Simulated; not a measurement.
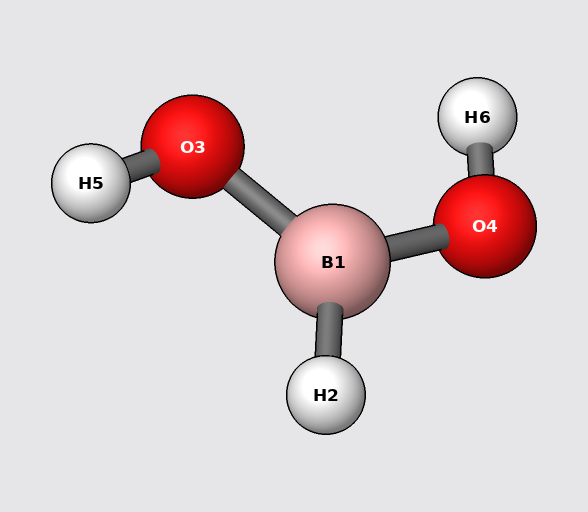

The questions are on Mulliken charges. The computed structure is the end point of a PBE0-D4/def2-TZVP optimisation. Level of theory: RKS PBE0-D4/def2-TZVP.

### Which atom carries the highest charge (most positive or least negative)?

H5 (0.34 e).

### And the lowest?

O3, O4 (−0.42 e).

Give the Mulliken charges atom by atom.

```csv
atom,value (e)
B1,0.20
H2,−0.02
O3,−0.42
O4,−0.42
H5,0.34
H6,0.33
```

Mulliken values depend strongly on the basis set and can even reverse the polarity of a bond.

The PBE0-D4/def2-TZVP vibrational analysis behind this (6 atoms in its input) took 16 s (wall time) on 4 threads of Arm Neoverse V1. The host was shared with other jobs. The program was a development build.
